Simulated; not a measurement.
# Simulated STM of 1T-MgI2, 2 layers, AB, part 2 of 3

Wanted: filled- and empty-state images of 1T-MgI2, 2 layers, AB.

Plane-wave DFT, r2SCAN-D4, built-in PAW (the session's first sound run).

So far. Step 2 (Relaxing the slab): The lattice constant a goes from 4.200 to 4.165 Å.

## (3) Band densities for the images

This step: plane-wave DFT, r2SCAN-D4, built-in PAW; Tersoff-Hamann images.

In the Tersoff-Hamann model the current follows the density of the states between the Fermi level and the bias, at the tip's place. That density is a faint tail, so the mesh is dense, empty bands are added and converged tightly, and narrow windows give the spectrum.

The cell differs from the one that the last finished run ended in (c 47.984 → 27.325 Å).

input.yaml reads:

```yaml
crystal:
  lattice:
    - [4.1648681032, 0.0, 0.0]
    - [-2.0824340516, 3.6068815808, 0.0]
    - [0.0, 0.0, 27.3249153564]
  atoms:
    - { symbol: I, position: [0.6666666667, 0.3333333333, 0.3110714119] }
    - { symbol: Mg, position: [0.0, 0.0, 0.3721015336] }
    - { symbol: I, position: [0.3333333333, 0.6666666667, 0.4331431869] }
    - { symbol: I, position: [0.0, 0.0, 0.5668568131] }
    - { symbol: Mg, position: [0.3333333333, 0.6666666667, 0.6278984664] }
    - { symbol: I, position: [0.6666666667, 0.3333333333, 0.6889285881] }
kpoints:
  mp_grid: { grid: [18, 18, 1] }
hamiltonian:
  xc: r2scan
  dispersion: d4
scf:
  occupations: { method: fermi_dirac, width: 0.05 }
  convergence: { dr2_threshold: 1.0e-09 }
  n_extra_bands: 13
efield:
  axis: 3
  dipole_correction: true
  ramp_position: 0.97
  ramp_width: 0.06
output:
  band_densities:
    - { e_range: [-1.0, 0] }
    - { e_range: [-1.5, 0] }
    - { e_range: [-2.5, 0] }
    - { e_range: [0, 1.0] }
    - { e_range: [0, 1.5] }
    - { e_range: [0, 2.5] }
    - { e_range: [-3.0, -2.8] }
    - { e_range: [-2.8, -2.6] }
    - { e_range: [-2.6, -2.4] }
    - { e_range: [-2.4, -2.2] }
    - { e_range: [-2.2, -2.0] }
    - { e_range: [-2.0, -1.8] }
    - { e_range: [-1.8, -1.6] }
    - { e_range: [-1.6, -1.4] }
    - { e_range: [-1.4, -1.2] }
    - { e_range: [-1.2, -1.0] }
    - { e_range: [-1.0, -0.8] }
    - { e_range: [-0.8, -0.6] }
    - { e_range: [-0.6, -0.4] }
    - { e_range: [-0.4, -0.2] }
    - { e_range: [-0.2, 0.0] }
    - { e_range: [0.0, 0.2] }
    - { e_range: [0.2, 0.4] }
    - { e_range: [0.4, 0.6] }
    - { e_range: [0.6, 0.8] }
    - { e_range: [0.8, 1.0] }
    - { e_range: [1.0, 1.2] }
    - { e_range: [1.2, 1.4] }
    - { e_range: [1.4, 1.6] }
    - { e_range: [1.6, 1.8] }
    - { e_range: [1.8, 2.0] }
    - { e_range: [2.0, 2.2] }
    - { e_range: [2.2, 2.4] }
    - { e_range: [2.4, 2.6] }
    - { e_range: [2.6, 2.8] }
    - { e_range: [2.8, 3.0] }
  band_residual_tolerance: 0.0001
  dos: { projected: true, e_range: [-5, 4] }
  write_potential: true
  write_density: true
  volumetric_format: npy
```

Started as:

```bash
> dft run input.yaml --threads 4 --pin off --max-ram 6144MiB --backend cpu --events-out ev --progress --plain --runs-dir out
```

Numbers of over 12 decimals in the logs are rounded to 6 here.

The log of the run:

```text
[...]
Crystal: 6 atoms, lattice volume = 410.480 Å³
Basis set: ecut = 500 eV, 10449 PW (Γ), exchange–correlation on 128×128×800 points (64 copies of the dense FFT grid, shifted against one another)
Bands: 57, of which v1, the nominal top of the filled ones, is band 44 counted from 1 (43 counted from 0)
Symmetry: 6 space group operations
k-points: 37 of 324 (time reversal used)
[...]
SCF iter   1: F=—  HF=-33972.671246 eV  |F-HF|=—  |Δ(HF+E_count)|=         —  Δρ=3.00e-3  dr2=3.40e-2  dr2_τ=4.91e-3  ethr=1.77e-3  p=0.000 e·Å  D=4.24e-14 V/Å  ΔV_dip=-0.00 eV  dr2_dipole=3.03e-8  V_vac-E_F(+/−)=4.79/4.79 eV  ⟨swp⟩=13.2  Hψ=11702  notcnv=0  defer=50
efield: sawtooth ramp at fractional position 0.9700 (set: `efield.ramp_position`, or a place that a band, a saddle search or an elastic batch's reference lends), width 0.0600; the density the first Hamiltonian is built on has a dipole p = 0.000 e·Å; the dipole correction subtracts the counter field D = 4.24e-14 V/Å, which shifts the + side's vacuum level by -0.00 eV against the − side's; the planar-averaged density in the ramp window peaks in size at 1.6e-5 e/Å³
[...]
SCF iter   2: F=—  HF=-33972.736868 eV  |F-HF|=—  |Δ(HF+E_count)|=   6.56e-2  Δρ=1.30e-3  dr2=5.99e-3  dr2_τ=1.64e-4  ethr=3.86e-5  p=-0.000 e·Å  D=-4.89e-5 V/Å  ΔV_dip=0.00 eV  dr2_dipole=4.24e-8  V_vac-E_F(+/−)=4.73/4.73 eV  ⟨swp⟩=2.9  Hψ=4466  notcnv=0  defer=253
[...]
SCF iter  12: F=-33972.738734 eV  HF=-33972.738734 eV  |F-HF|=1.46e-11  |Δ(HF+E_count)|=   1.22e-9  Δρ=2.40e-8  dr2=4.01e-12  dr2_τ=3.13e-14  ethr=1.00e-12  p=-0.000 e·Å  D=-2.59e-7 V/Å  ΔV_dip=0.00 eV  dr2_dipole=7.70e-13  V_vac-E_F(+/−)=4.64/4.64 eV  ⟨swp⟩=8.2  Hψ=7516  notcnv=0
SCF 1 converged in 12 iterations: F = -33972.738734 eV  dr2 = 4.01e-12
[...]
SCF converged after 12 iterations
an eigenvalue changed by more than its tolerance at an iteration that met the thresholds in force, so the SCF went on 2 times, its first undamped step at iteration 10: the last check found none over its tolerance
Free energy (F): -33972.738734 eV
[...]
Internal energy: -33972.738734 eV  (E = F + TS)
E sigma→0 (E₀):  -33972.738734 eV
Fermi energy:    0.979312 eV
Dipole field:    D = 0.000001 V/Å  (p = 0.000001 e·Å, saw-weighted, corrected)
Work function:   Φ+ = 4.6376 eV   Φ− = 4.6376 eV
Levels:          The Fermi level and band energies are counted from a zero that moves with the ramp; work functions are not
[...]
--- Band table (eV; the first three rows and the last of 37) ---
  k-point 0: bands = [... 40 lower, -1.1587, -1.1587, -1.1108, -1.1108, 3.6461, 4.0904, 4.4546, 4.5406, ... 9 higher]
  k-point 1: bands = [... 40 lower, -1.2425, -1.2092, -1.1663, -1.1156, 3.7717, 4.1897, 4.5913, 4.6787, ... 9 higher]
  k-point 2: bands = [... 40 lower, -1.5005, -1.3198, -1.1972, -1.1389, 4.0676, 4.3914, 4.9021, 5.0146, ... 9 higher]
  k-point 36: bands = [... 40 lower, -1.9486, -1.8834, -1.8834, -1.8414, 3.9839, 3.9839, 5.4496, 6.0099, ... 9 higher]
--- Band densities, each state counted as filled ---
  window                                       electrons  max residual (eV)  cut levels
  e_range: [-1, 0]                              0.000000                  -           0
  e_range: [-1.5, 0]                            0.000000                  -           0
  e_range: [-2.5, 0]                            2.722222             3.3e-6           0
  e_range: [0, 1]                               0.000000                  -           0
  e_range: [0, 1.5]                             0.000000                  -           0
  e_range: [0, 2.5]                             0.592593             1.8e-5           0
  e_range: [-3, -2.8]                           2.104938             2.9e-6           0
  e_range: [-2.8, -2.6]                         2.925926             2.8e-6           0
  e_range: [-2.6, -2.4]                         2.438272             2.9e-6           0
  e_range: [-2.4, -2.2]                         1.277778             3.3e-6           0
  e_range: [-2.2, -2]                           0.395062             3.0e-6           0
  e_range: [-2, -1.8]                           0.000000                  -           0
  e_range: [-1.8, -1.6]                         0.000000                  -           0
  e_range: [-1.6, -1.4]                         0.000000                  -           0
  e_range: [-1.4, -1.2]                         0.000000                  -           0
  e_range: [-1.2, -1]                           0.000000                  -           0
  e_range: [-1, -0.8]                           0.000000                  -           0
  e_range: [-0.8, -0.6]                         0.000000                  -           0
  e_range: [-0.6, -0.4]                         0.000000                  -           0
  e_range: [-0.4, -0.2]                         0.000000                  -           0
  e_range: [-0.2, 0]                            0.000000                  -           0
  e_range: [0, 0.2]                             0.000000                  -           0
  e_range: [0.2, 0.4]                           0.000000                  -           0
  e_range: [0.4, 0.6]                           0.000000                  -           0
  e_range: [0.6, 0.8]                           0.000000                  -           0
  e_range: [0.8, 1]                             0.000000                  -           0
  e_range: [1, 1.2]                             0.000000                  -           0
  e_range: [1.2, 1.4]                           0.000000                  -           0
  e_range: [1.4, 1.6]                           0.000000                  -           0
  e_range: [1.6, 1.8]                           0.000000                  -           0
  e_range: [1.8, 2]                             0.000000                  -           0
  e_range: [2, 2.2]                             0.129630             1.8e-5           0
  e_range: [2.2, 2.4]                           0.277778             1.8e-5           0
  e_range: [2.4, 2.6]                           0.370370             1.7e-5           0
  e_range: [2.6, 2.8]                           0.524691             2.2e-5           0
  e_range: [2.8, 3]                             0.777778             2.0e-5           0
```

Wall time 79 s (4 threads of Arm Neoverse V2, shared host); peak memory 2.2 GiB.

Reading the cycles: dr2 is the Hartree energy of the density residual (eV), the measure of convergence; HF is the Harris–Foulkes estimate of the energy, which meets the free energy F at convergence.

Numbers from this step:

| Quantity | Value |
| --- | --- |
| dipole along the normal | 1.28e-6 e·Å |
| decay constant at -2.5 V | 1.431 Å⁻¹ |
| decay constant at +2.5 V | 1.122 Å⁻¹ |
| ionisation energy, upper face | 6.728 eV |
| electron affinity, upper face | 2.615 eV |

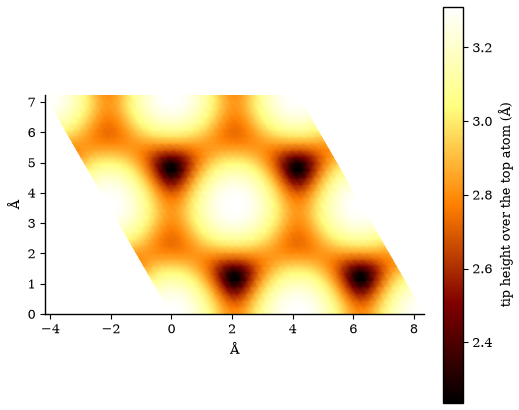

Tip height over the top atom over a1 and a2. Constant current at the density 2.843e-05 e/Å^3, sample bias +2.5 V. The cell is repeated, with its origin at the lower left corner.

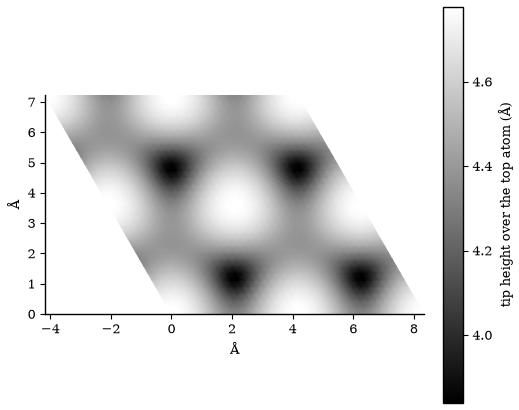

Tip height over the top atom over a1 and a2. Constant current at the density 9.920e-07 e/Å^3, sample bias +2.5 V. The cell is repeated, with its origin at the lower left corner.

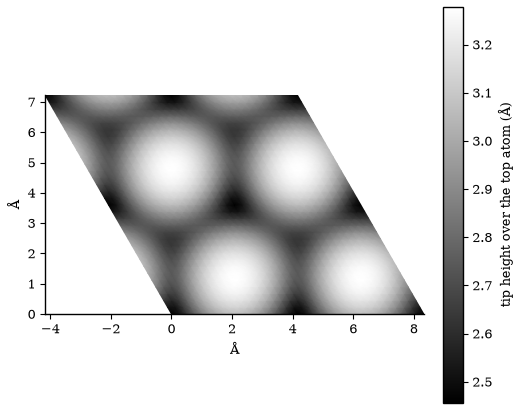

Tip height over the top atom over a1 and a2. Constant current at the density 3.874e-05 e/Å^3, sample bias -2.5 V. The cell is repeated, with its origin at the lower left corner.

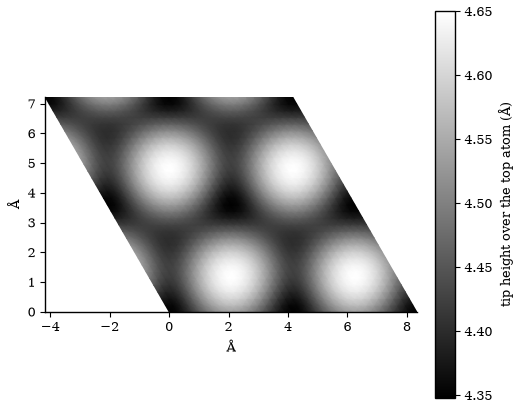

Tip height over the top atom over a1 and a2. Constant current at the density 5.244e-07 e/Å^3, sample bias -2.5 V. The cell is repeated, with its origin at the lower left corner.

The density is 0 e/Å³ all over the map of a1 and a2.

The local density of states 4 A over the top atom by energy, zero at the Fermi level of the run, which the smearing sets inside the gap; values in e/(Å³ eV):

```
energy (eV)  mean over the cell  over I (atom 6)  over Mg (atom 5)
      -2.90              6.8e-6           1.5e-5            2.8e-6
      -2.50              7.8e-6           1.6e-5            4.7e-6
      -2.10              1.4e-7           1.6e-7            1.0e-7
      -1.50                   0                0                 0
      -1.10                   0                0                 0
      -0.70                   0                0                 0
      -0.30                   0                0                 0
      -0.10                   0                0                 0
       0.30                   0                0                 0
       0.70                   0                0                 0
       1.10                   0                0                 0
       1.50                   0                0                 0
       2.10              3.0e-6           6.6e-7            2.1e-6
       2.50              1.0e-5           2.4e-6            7.3e-6
       2.90              2.5e-5           4.8e-6            3.6e-5
```

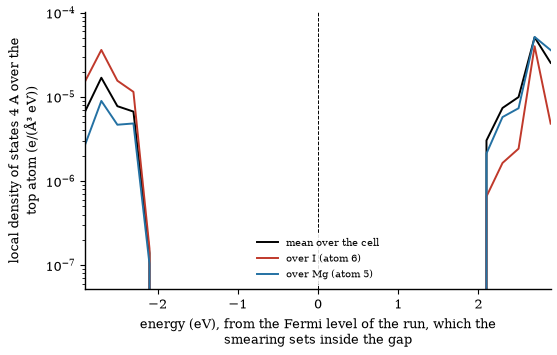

Local density of states 4 A over the top atom against energy.

States from -2.5 to 0 eV. Planar mean of the window's density against height over the top atom:

```
height over the top atom (Å)  planar mean of the window's density (e/Å³)
                        1.50                                     0.00284
                        1.75                                     0.00143
                        2.00                                      7.0e-4
                        2.25                                      3.4e-4
                        2.50                                      1.7e-4
                        2.75                                      8.0e-5
                        3.00                                      3.9e-5
                        3.25                                      1.9e-5
                        3.50                                      9.2e-6
                        3.75                                      4.5e-6
                        4.00                                      2.2e-6
                        4.25                                      1.1e-6
                        4.50                                      5.2e-7
                        4.75                                      2.6e-7
                        5.00                                      1.3e-7
                        5.25                                      6.2e-8
                        5.50                                      3.1e-8
                        5.75                                      1.5e-8
                        6.00                                      7.5e-9
                        6.25                                      3.7e-9
                        6.50                                      1.8e-9
                        6.75                                     9.0e-10
```

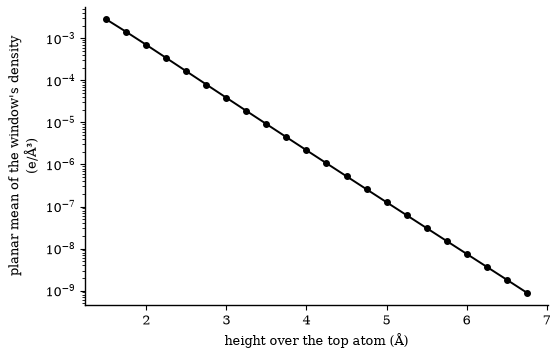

Planar mean of the window's density against height over the top atom.

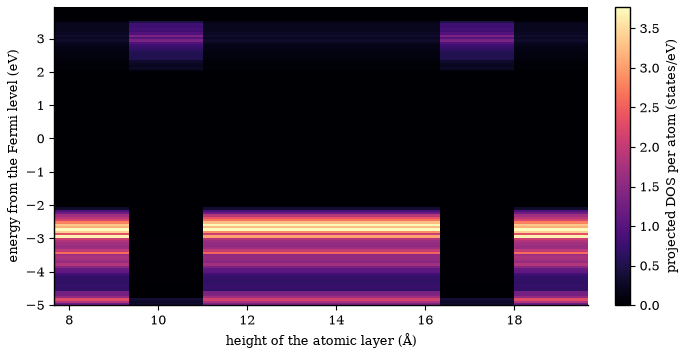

Projected DOS per atom over height of the atomic layer and energy from the Fermi level. Layers: I Mg I I Mg I from below.

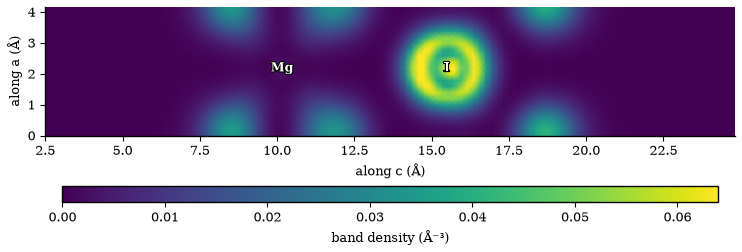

Band density in the ca plane at fractional y = 0.000, with atoms of Mg and I within 0.2 Å of it. The map starts off the cell's origin, so that atoms lie inside it. The far vacuum is left out of the map.

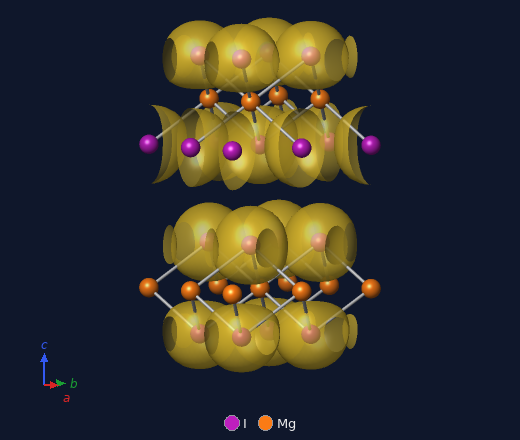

Surface of band density = 0.021 Å⁻³, which holds about 70 % of the integral of its size. 2×2×1 cells are drawn. Bonds to atoms that aren't drawn are left out.

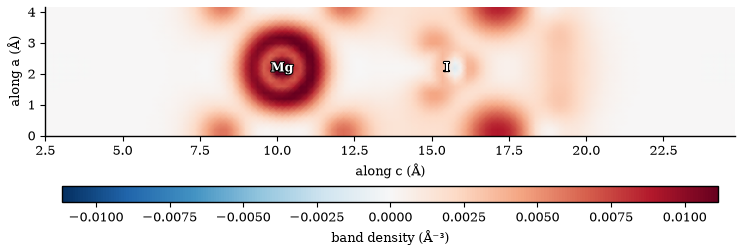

Band density in the ca plane at fractional y = 0.000, with atoms of Mg and I within 0.2 Å of it. The map starts off the cell's origin, so that atoms lie inside it. The far vacuum is left out of the map.

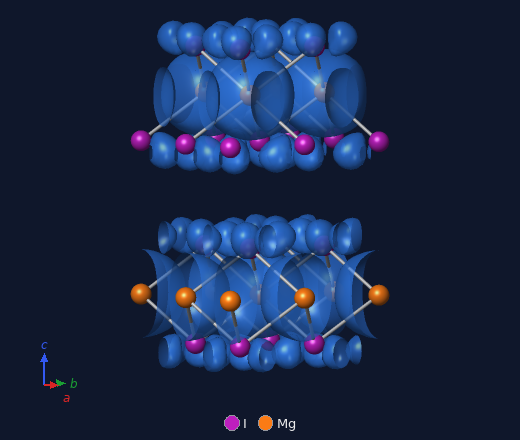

Surface of band density = 0.004 Å⁻³, which holds about 50 % of the integral of its size. 2×2×1 cells are drawn. Bonds to atoms that aren't drawn are left out.

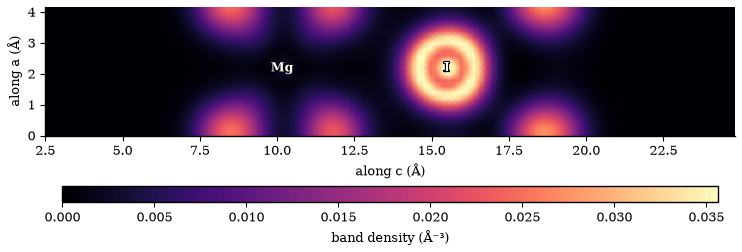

Band density in the ca plane at fractional y = 0.000, with atoms of Mg and I within 0.2 Å of it. The map starts off the cell's origin, so that atoms lie inside it. The far vacuum is left out of the map.

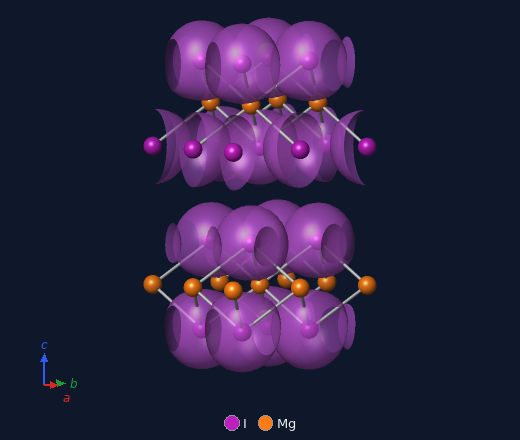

Surface of band density = 0.013 Å⁻³, which holds about 70 % of the integral of its size. 2×2×1 cells are drawn. Bonds to atoms that aren't drawn are left out.

Over the biases and setpoints the corrugation runs from 0.30 to 1.1 Å.

(Continued in part 3 of 3.)

[Logs are printed without paths, hosts, clocks, repeated set-up lines and the standing remarks that a program may print on its own settings, such as how far it seeks lower states.]

[Hosts, paths, dates, database ids (printed as entryN), source tags and the programs' standing remarks are cut or masked in the printed files.]
